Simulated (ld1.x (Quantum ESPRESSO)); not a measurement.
# Potentials for N that differ in a few settings

Aim: generate and test one potential in full, then change a few of its settings and see what happens to hardness, ghosts and transferability.

Program: ld1.x (Quantum ESPRESSO) 7.5. Reference atom: PBE, scalar-relativistic, spherical and spin-unpolarised. All values are calculated.

1 further run of the same task is left out (set aside as unsound or not needed).

## (1) The atom and the settings

The settings as typed:

* element: nitrogen (N, Z = 7)
* type: PAW
* frozen core: [He]
* valence charge: 5
* reference configuration: 2s2 2p3
* partial waves: 2s (bound): rcut 0.66, rcutus 0.92 bohr; 2s channel at -0.8 Ry: rcut 0.66, rcutus 0.92 bohr; 2p (bound): rcut 1.02, rcutus 1.26 bohr; 2p channel at 2.85 Ry: rcut 1.02, rcutus 1.26 bohr
* local potential: all-electron potential smoothed inside 0.70 bohr (lloc = -1)
* core correction: Bessel-smoothed model core, default radius (core density twice the valence density)
* augmentation charge: BG, radius 0.74 bohr

## (2) The first potential

N.in reads:

```
&input
   title='N', zed=7., rel=1, dft='PBE', iswitch=3,
   config='[He] 2s2 2p3',
   nld=2, rlderiv=1.40, eminld=-3.0, emaxld=5.0, deld=0.02
 /
 &inputp
   pseudotype=3, lpaw=.true., tm=.true., lloc=-1, rcloc=0.70,
   nlcc=.true., new_core_ps=.true.,
   which_augfun='BG', rmatch_augfun=0.74,
   file_pseudopw='N.UPF', file_wfcaegen='ae.wfc', file_wfcncgen='nc.wfc', file_beta='beta', file_chi='chi', file_wfcusgen='us.wfc'
 /
4
2S  1  0   2.00   0.00  0.66  0.92  0.0
2S  1  0   0.00  -0.80  0.66  0.92  0.0
2P  2  1   3.00   0.00  1.02  1.26  0.0
2P  2  1   0.00   2.85  1.02  1.26  0.0
 &test
   configts(1)='2s2 2p3'
 /
```

Run with:

```console
$ ld1.x < N.in > N.out
```

What the program wrote to N.out (without the banner and most projector matrices):

```text
Program LD1 v.7.5
     --------------------------- All-electron run ----------------------------

     N
     scalar relativistic calculation

     atomic number is  7.00
     dft =PBE   lsd =0 sic =0 latt =0  beta=0.20 tr2=1.0E-14
     Exchange-correlation= PBE
                           (   1   4   3   4   0   0   0)
     mesh =1085 r(mesh) =  99.89202 a.u. xmin = -7.00 dx = 0.01250
     1 Ry =  13.60569312 eV, c = 137.03599908

     n l     nl                  e(Ry)          e(Ha)          e(eV)
     1 0     1S 1( 2.00)       -28.2764       -14.1382      -384.7204
     2 0     2S 1( 2.00)        -1.3658        -0.6829       -18.5828
     2 1     2P 1( 3.00)        -0.5211        -0.2606        -7.0900

     final scf error:  6.3E-15 reached in  23 iterations

     Etot =    -108.906480 Ry,     -54.453240 Ha,   -1481.748142 eV

     Ekin =     108.686336 Ry,      54.343168 Ha,    1478.752934 eV
     Encl =    -256.222520 Ry,    -128.111260 Ha,   -3486.084983 eV
     Eh   =      51.762930 Ry,      25.881465 Ha,     704.270546 eV
     Exc  =     -13.133226 Ry,      -6.566613 Ha,    -178.686639 eV

     normalization and overlap integrals

     s(1S/1S) =  1.000000  <r> =   0.2297  <r2> =    0.0714  r(max) =   0.1483
     s(2S/2S) =  1.000000  <r> =   1.3197  <r2> =    2.1153  r(max) =   1.0167
     s(2P/2P) =  1.000000  <r> =   1.4841  <r2> =    2.9193  r(max) =   0.9793

     ------------------------ End of All-electron run ------------------------

     --------------------- Generating PAW atomic setup --------------------

      Generating local potential from pseudized AE potential:
      Matching radius rcloc =   0.7000

      Local pseudo, rcloc= 0.708 Estimated cut-off energy=    47.05 Ry

      Computing core charge for nlcc:

       r > 0.41 : true rho core
      Core charge pseudized with two Bessel functions
      Integrated core pseudo-charge :   1.27
      Wfc-us  2S rcutus= 0.932  Estimated cut-off energy=    50.21 Ry
      Wfc-us  2S rcutus= 0.932  Estimated cut-off energy=    51.09 Ry
      Wfc-us  2P rcutus= 1.257  Estimated cut-off energy=    48.32 Ry
      Wfc-us  2P rcutus= 1.257  Estimated cut-off energy=    71.83 Ry

     Required augmentation: BG   radius:    0.740000
     Message from routine us2paw:
     WARNING: using Bloechl style augmentation functions is not a good idea, as analytical overlap are not implemented in pwscf: use BESSEL or GAUSS instead.
     Message from routine us2paw:
     WARNING: using Bloechl style augmentation functions is not a good idea, as analytical overlap are not implemented in pwscf: use BESSEL or GAUSS instead.
     Message from routine us2paw:
     WARNING: using Bloechl style augmentation functions is not a good idea, as analytical overlap are not implemented in pwscf: use BESSEL or GAUSS instead.
     Message from routine us2paw:
     WARNING: using Bloechl style augmentation functions is not a good idea, as analytical overlap are not implemented in pwscf: use BESSEL or GAUSS instead.
     [... 1 repeated line left out ...]
     WARNING: using Bloechl style augmentation functions is not a good idea, as analytical overlap are not implemented in pwscf: use BESSEL or GAUSS instead.
     [... 1 repeated line left out ...]
     WARNING: using Bloechl style augmentation functions is not a good idea, as analytical overlap are not implemented in pwscf: use BESSEL or GAUSS instead.
     [... 1 repeated line left out ...]
     WARNING: using Bloechl style augmentation functions is not a good idea, as analytical overlap are not implemented in pwscf: use BESSEL or GAUSS instead.
     [... 1 repeated line left out ...]
     WARNING: using Bloechl style augmentation functions is not a good idea, as analytical overlap are not implemented in pwscf: use BESSEL or GAUSS instead.
     [... 1 repeated line left out ...]
     WARNING: using Bloechl style augmentation functions is not a good idea, as analytical overlap are not implemented in pwscf: use BESSEL or GAUSS instead.
     [... 1 repeated line left out ...]
     WARNING: using Bloechl style augmentation functions is not a good idea, as analytical overlap are not implemented in pwscf: use BESSEL or GAUSS instead.
     [... 1 repeated line left out ...]
     WARNING: using Bloechl style augmentation functions is not a good idea, as analytical overlap are not implemented in pwscf: use BESSEL or GAUSS instead.
     [... 1 repeated line left out ...]
     WARNING: using Bloechl style augmentation functions is not a good idea, as analytical overlap are not implemented in pwscf: use BESSEL or GAUSS instead.
     [... 1 repeated line left out ...]
     WARNING: using Bloechl style augmentation functions is not a good idea, as analytical overlap are not implemented in pwscf: use BESSEL or GAUSS instead.
     [... 1 repeated line left out ...]
     WARNING: using Bloechl style augmentation functions is not a good idea, as analytical overlap are not implemented in pwscf: use BESSEL or GAUSS instead.
     [... 1 repeated line left out ...]
     WARNING: using Bloechl style augmentation functions is not a good idea, as analytical overlap are not implemented in pwscf: use BESSEL or GAUSS instead.
     [... 1 repeated line left out ...]
     WARNING: using Bloechl style augmentation functions is not a good idea, as analytical overlap are not implemented in pwscf: use BESSEL or GAUSS instead.
     [... 1 repeated line left out ...]
     WARNING: using Bloechl style augmentation functions is not a good idea, as analytical overlap are not implemented in pwscf: use BESSEL or GAUSS instead.
     [... 1 repeated line left out ...]
     WARNING: using Bloechl style augmentation functions is not a good idea, as analytical overlap are not implemented in pwscf: use BESSEL or GAUSS instead.
     [... 1 repeated line left out ...]
     WARNING: using Bloechl style augmentation functions is not a good idea, as analytical overlap are not implemented in pwscf: use BESSEL or GAUSS instead.
     [... 1 repeated line left out ...]
     WARNING: using Bloechl style augmentation functions is not a good idea, as analytical overlap are not implemented in pwscf: use BESSEL or GAUSS instead.
     [... 1 repeated line left out ...]
     WARNING: using Bloechl style augmentation functions is not a good idea, as analytical overlap are not implemented in pwscf: use BESSEL or GAUSS instead.
     Gaussians generated with zeta:    50.333272

     Estimated PAW energy =  -27.607656 Ryd

     The PAW screened D coefficients
     1.65196     1.59281     0.00000     0.00000
     1.59281     1.53578     0.00000     0.00000
     0.00000     0.00000    -0.26506    -0.17395
     0.00000     0.00000    -0.17395    -0.07551

     The PAW descreened D coefficients (US)
     0.93349     0.89103     0.00000     0.00000
     0.89103     0.85043     0.00000     0.00000
     0.00000     0.00000     1.01751     1.14393
     0.00000     0.00000     1.14393     1.27808

     ------------------- End of pseudopotential generation -------------------

     [... the all-electron block is printed once more ...]


     Computing logarithmic derivative in   1.39844
     Computing logarithmic derivative in   1.39844
     Computing the partial wave expansion
     R is outside the sphere for l=    0 j= 0.00
     R is outside the sphere for l=    0 j= 0.00
     R is outside the sphere for l=    1 j= 0.00
     R is outside the sphere for l=    1 j= 0.00

     ---------------------- Testing the pseudopotential ----------------------

     N
     scalar relativistic calculation

     atomic number is  7.00   valence charge is  5.00
     dft = SLA  PW   PBX  PBC   lsd =0 sic =0 latt =0  beta=0.20 tr2=1.0E-14
     mesh =1085 r(mesh) =  99.89202 xmin = -7.00 dx = 0.01250

     n l     nl             e AE (Ry)        e PS (Ry)    De AE-PS (Ry)
     1 0     2S   1( 2.00)       -1.36581       -1.36583        0.00002
     2 1     2P   1( 3.00)       -0.52111       -0.52111        0.00000

     eps = 1.8E-16  iter =  4

     Etot =    -108.906480 Ry,     -54.453240 Ha,   -1481.748142 eV
     Etotps =   -27.607712 Ry,     -13.803856 Ha,    -375.622055 eV

     Ekin =      20.451090 Ry,      10.225545 Ha,     278.251261 eV
     Encl =     -51.263378 Ry,     -25.631689 Ha,    -697.473788 eV
     Ehrt =      16.337800 Ry,       8.168900 Ha,     222.287095 eV
     Ecxc =     -13.133224 Ry,      -6.566612 Ha,    -178.686622 eV
     (Ecc =      -3.521736 Ry,      -1.760868 Ha,     -47.915655 eV)

     ---------------------- End of pseudopotential test ----------------------
```

Run time: 2.4 s. Hardware: 1 thread, shared host. (Generation and the later configuration tests together.)

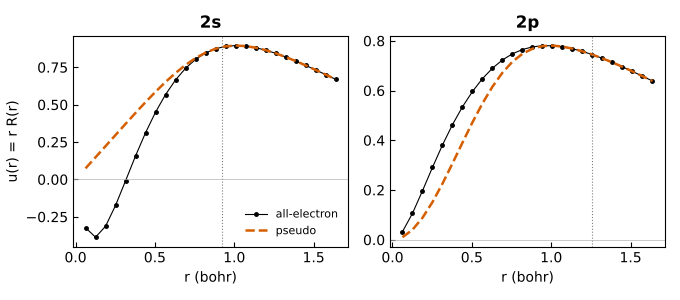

All-electron and pseudo partial waves (2s, 2p), with the matching radii dotted. The curves join 26 sampled radii.

## (3) Testing the new file in other configurations

N.test.in reads:

```
&input
   title='N', zed=7., rel=1, dft='PBE', iswitch=2,
   config='[He] 2s2 2p3'
 /
 &test
   file_pseudo='N.UPF', nconf=8,
   configts(1)='2s2 2p3',
   configts(2)='2s2 2p2',
   configts(3)='2s2 2p1',
   configts(4)='2s2 2p0',
   configts(5)='2s1 2p3',
   configts(6)='2s1 2p4',
   configts(7)='2s2 2p2.5',
   configts(8)='2s1 2p0'
 /
```

Run with:

```console
$ ld1.x < N.test.in > N.test.out
```

N.test.out, the pseudopotential blocks, shortened:

```text
     ---------------------- Testing the pseudopotential ----------------------

     N
     scalar relativistic calculation

     atomic number is  7.00   valence charge is  5.00
     dft =SLA  PW   PBX  PBC   lsd =0 sic =0 latt =0  beta=0.20 tr2=1.0E-14
     mesh =1085 r(mesh) =  99.89202 xmin = -7.00 dx = 0.01250

     n l     nl             e AE (Ry)        e PS (Ry)    De AE-PS (Ry)
     1 0     2S   1( 2.00)       -1.36581       -1.36583        0.00002
     2 1     2P   1( 3.00)       -0.52111       -0.52111        0.00000

     eps = 1.8E-16  iter =  4

     Etot =    -108.906480 Ry,     -54.453240 Ha,   -1481.748145 eV
     Etotps =   -27.607712 Ry,     -13.803856 Ha,    -375.622055 eV

     Ekin =      20.451090 Ry,      10.225545 Ha,     278.251261 eV
     Encl =     -51.263378 Ry,     -25.631689 Ha,    -697.473788 eV
     Ehrt =      16.337800 Ry,       8.168900 Ha,     222.287095 eV
     Ecxc =     -13.133224 Ry,      -6.566612 Ha,    -178.686622 eV
     (Ecc =      -3.521736 Ry,      -1.760868 Ha,     -47.915655 eV)

     ---------------------- End of pseudopotential test ----------------------

     ---------------------- Testing the pseudopotential ----------------------

     N
     [...]
     n l     nl             e AE (Ry)        e PS (Ry)    De AE-PS (Ry)
     1 0     2S   1( 2.00)       -2.38592       -2.38593        0.00001
     2 1     2P   1( 2.00)       -1.52057       -1.52056       -0.00001

     eps = 5.5E-15  iter =  7

     Etot =    -107.907526 Ry,     -53.953763 Ha,   -1468.156687 eV
     Etotps =   -26.608726 Ry,     -13.304363 Ha,    -362.030159 eV
     dEtot_ae =       0.998954 Ry
     dEtot_ps =       0.998986 Ry,   Delta E=      -0.000032 Ry

     [...]
     ---------------------- End of pseudopotential test ----------------------
```

6 tests gave no usable energy difference (2s2 2p1; 2s2 2p0; 2s1 2p3; 2s1 2p4; others); the test run stopped with "negative rho".

Excitation and ionisation energies from 2s2 2p3, with the error of the potential.

| valence configuration | charge | ΔE all-electron (eV) | error AE − PS (meV) |
| --- | --- | --- | --- |
| 2s2 2p2 | +1 | 13.591 | -0.4 |

## (4) Logarithmic derivatives

Taken from the files of the generation run. The phase is arctan(r·u′/u) with u = r·R, unwrapped, with energies in Ry. A pole is an energy at which the radial function vanishes at the test radius. The pseudo phase is shifted by a multiple of π to meet the all-electron one at the reference energy. Levels narrower than the energy grid can be missing from the poles. The last column is the largest difference on the grid between −1 and +1 Ry.

| channel | radius (bohr) | reference (Ry) | poles AE | poles PS | window around the reference with phases within 0.05 rad (Ry) | largest difference near zero (rad) |
| --- | --- | --- | --- | --- | --- | --- |
| s | 1.40 | -1.37 | 2.06 | 2.05 | the whole range | 0.000 |
| p | 1.40 | -0.52 | 2.13 | 2.13 | the whole range | 0.000 |

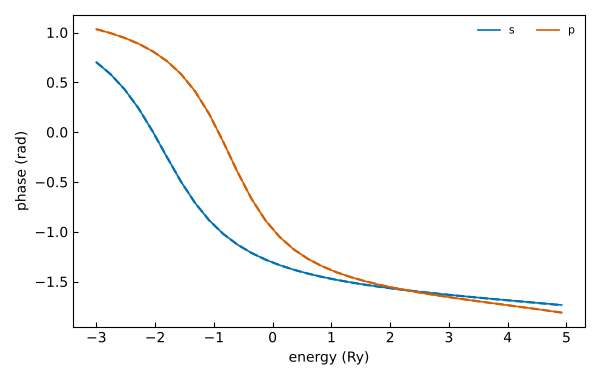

All-electron (solid) and pseudo (dashed) phases against energy.

## (5) Plane-wave convergence, by spherical Bessel functions

A separate test, outside the generator: the pseudo-atom's Hamiltonian at the reference potential is diagonalised in spherical Bessel functions j_l(qr) that vanish at 20 bohr, with q² up to the cutoff.

All-electron valence levels (Ry): 2s -1.3658, 2p -0.5211. The lowest levels of each channel (Ry) by cutoff; the last column sums, over occupied levels, occupation times the distance from the level at 400 Ry. A positive value at high cutoff is not a bound level.

| cutoff (Ry) | s #1 | p #1 | d #1 | f #1 | Σ f·Δε (mRy) |
| --- | --- | --- | --- | --- | --- |
| 8 | -1.3438 | -0.1552 | 0.0769 | 0.1195 | 1141.8 |
| 12 | -1.3500 | -0.2681 | 0.0768 | 0.1195 | 790.8 |
| 18 | -1.3524 | -0.3986 | 0.0768 | 0.1195 | 394.4 |
| 25 | -1.3578 | -0.4798 | 0.0768 | 0.1195 | 140.0 |
| 35 | -1.3639 | -0.5151 | 0.0768 | 0.1195 | 22.1 |
| 40 | -1.3651 | -0.5185 | 0.0768 | 0.1195 | 9.4 |
| 45 | -1.3655 | -0.5205 | 0.0768 | 0.1195 | 2.7 |
| 55 | -1.3656 | -0.5209 | 0.0768 | 0.1195 | 1.0 |
| 70 | -1.3657 | -0.5210 | 0.0768 | 0.1195 | 0.8 |
| 400 | -1.3658 | -0.5211 | 0.0768 | 0.1195 | 0.0 |

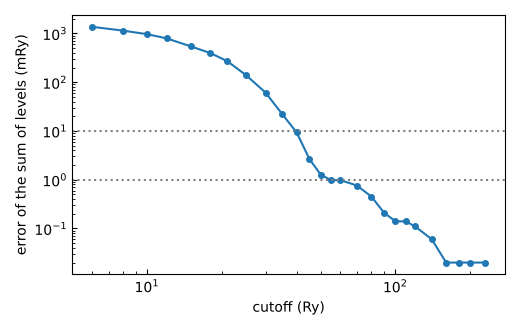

Occupation-weighted error of the valence levels against the cutoff; the dotted lines mark 10 and 1 mRy.

The sum stays within 10 mRy from 40 Ry and within 1 mRy from 55 Ry. The sum leaves out empty levels, which can need more. Ghost test: no level below the all-electron spectrum of its channel (s, p, d, f tested).

## (6) Variant: all radii scaled by 1.08 (s 1.00, p 1.35 bohr); local potential all-electron potential …

In full, the change is: all radii scaled by 1.08 (s 1.00, p 1.35 bohr); local potential all-electron potential smoothed inside 0.75 bohr (lloc = -1); augmentation BESSEL, radius 0.65 bohr.

N.in reads:

```
&input
   title='N', zed=7., rel=1, dft='PBE', iswitch=3,
   config='[He] 2s2 2p3',
   nld=2, rlderiv=1.50, eminld=-3.0, emaxld=5.0, deld=0.02
 /
 &inputp
   pseudotype=3, lpaw=.true., tm=.true., lloc=-1, rcloc=0.75,
   nlcc=.true., new_core_ps=.true.,
   which_augfun='BESSEL', rmatch_augfun=0.65,
   file_pseudopw='N.UPF', file_wfcaegen='ae.wfc', file_wfcncgen='nc.wfc', file_beta='beta', file_chi='chi', file_wfcusgen='us.wfc'
 /
4
2S  1  0   2.00   0.00  0.70  1.00  0.0
2S  1  0   0.00  -0.80  0.70  1.00  0.0
2P  2  1   3.00   0.00  1.10  1.35  0.0
2P  2  1   0.00   2.85  1.10  1.35  0.0
 &test
   configts(1)='2s2 2p3'
 /
```

Run with:

```console
$ ld1.x < N.in > N.out
```

Output in N.out (without the banner and most projector matrices):

```text
Program LD1 v.7.5
     [... all-electron run as in step 2 ...]


     --------------------- Generating PAW atomic setup --------------------

      Generating local potential from pseudized AE potential:
      Matching radius rcloc =   0.7500

      Local pseudo, rcloc= 0.744 Estimated cut-off energy=    42.71 Ry

      Computing core charge for nlcc:

       r > 0.41 : true rho core
      Core charge pseudized with two Bessel functions
      Integrated core pseudo-charge :   1.27
      Wfc-us  2S rcutus= 1.004  Estimated cut-off energy=    43.96 Ry
      Wfc-us  2S rcutus= 1.004  Estimated cut-off energy=    44.93 Ry
      Wfc-us  2P rcutus= 1.355  Estimated cut-off energy=    41.85 Ry
      Wfc-us  2P rcutus= 1.355  Estimated cut-off energy=    71.49 Ry

     Required augmentation: BESSEL   radius:    0.650000
     Suggested rho cutoff for augmentation: 126.45 Ry

     Estimated PAW energy =  -27.607659 Ryd

     The PAW screened D coefficients
     1.87459     1.65051     0.00000     0.00000
     1.65051     1.45332     0.00000     0.00000
     0.00000     0.00000    -0.28528    -0.14504
     0.00000     0.00000    -0.14504    -0.13101

     The PAW descreened D coefficients (US)
     0.96153     0.83983     0.00000     0.00000
     0.83983     0.73354     0.00000     0.00000
     0.00000     0.00000     1.06416     0.95311
     0.00000     0.00000     0.95311     0.76517

     ------------------- End of pseudopotential generation -------------------

     [... all-electron run as in step 2 ...]


     Computing logarithmic derivative in   1.50736
     Computing logarithmic derivative in   1.50736
     Computing the partial wave expansion
     R is outside the sphere for l=    0 j= 0.00
     R is outside the sphere for l=    0 j= 0.00
     R is outside the sphere for l=    1 j= 0.00
     R is outside the sphere for l=    1 j= 0.00

     ---------------------- Testing the pseudopotential ----------------------

     N
     scalar relativistic calculation

     atomic number is  7.00   valence charge is  5.00
     dft = SLA  PW   PBX  PBC   lsd =0 sic =0 latt =0  beta=0.20 tr2=1.0E-14
     mesh =1085 r(mesh) =  99.89202 xmin = -7.00 dx = 0.01250

     n l     nl             e AE (Ry)        e PS (Ry)    De AE-PS (Ry)
     1 0     2S   1( 2.00)       -1.36581       -1.36583        0.00002
     2 1     2P   1( 3.00)       -0.52111       -0.52111        0.00000

     eps = 4.5E-17  iter =  4

     Etot =    -108.906480 Ry,     -54.453240 Ha,   -1481.748142 eV
     Etotps =   -27.607703 Ry,     -13.803852 Ha,    -375.621941 eV

     Ekin =      20.451100 Ry,      10.225550 Ha,     278.251392 eV
     Encl =     -51.263376 Ry,     -25.631688 Ha,    -697.473758 eV
     Ehrt =      16.337795 Ry,       8.168898 Ha,     222.287026 eV
     Ecxc =     -13.133223 Ry,      -6.566611 Ha,    -178.686601 eV
     (Ecc =      -3.521736 Ry,      -1.760868 Ha,     -47.915655 eV)

     ---------------------- End of pseudopotential test ----------------------
```

Wall time 3.2 s (1 thread, shared host). (Generation and the later configuration tests together.)

The test run was repeated on this file; only its results are given.

5 tests gave no usable energy difference (2s2 2p0; 2s1 2p3; 2s1 2p4; 2s2 2p2.5; others); the test run stopped with "negative rho".

Excitation and ionisation energies from 2s2 2p3, with the error of the potential.

```tsv
valence configuration	charge	ΔE all-electron (eV)	error AE − PS (meV)
2s2 2p2	+1	13.591	-0.5
2s2 2p1	+2	42.445	-2.0
```

Compared with the first run, the loose cutoff goes from 40 Ry to 35 Ry, the largest error in the tests that it solved is -2.0 meV (2s2 2p1) and there is no bound ghost.

## (7) Comparison

Cutoffs, loose and tight: the cutoffs (Ry, on a coarse ladder) from which the occupation-weighted sum of valence levels, in a spherical-Bessel basis at the reference potential, stays within 10 and 1 mRy of its value at 400 Ry; empty and scattering waves don't count. The number of plane waves in a given cell goes as the cutoff to the power 3/2; it is given for the loose cutoff, relative to the first potential. Test errors are all-electron less pseudo. The phase difference is the largest within 1 Ry of zero, over the channels with partial waves.

```csv
change,outcome,"cutoff, loose","cutoff, tight","plane waves, relative",bound ghosts,largest test error (meV),phase difference near zero (rad),lowest overlap eigenvalue (Bessel basis)
first potential,generated,40 Ry,55 Ry,1.00,none,-0.4 (6 tests unsolved),0.000,0.523
"all radii scaled by 1.08 (s 1.00, p 1.35 bohr); local potential all-electron potential smoothed inside 0.75 bohr (lloc = -1); augmentation BESSEL, radius 0.65 bohr",generated,35 Ry,45 Ry,0.82,none,-2.0 (5 tests unsolved),0.000,0.518
```

The softest is the variant "all radii scaled by 1.08 (s 1.00, p 1.35 bohr); local potential all-electron …", at 35 Ry; the highest cutoff read, 40 Ry, costs 1.2 times the plane waves.

The first potential by itself. The worst unpolarised test, 2s2 2p2, is off by 0.4 meV on 13.6 eV; by total energies transferability rates as very good where solved. The test run broke off, so later configurations gave nothing; the verdict rests on few tests. It counts as of middling hardness, with 40 Ry needed at the looser tolerance.
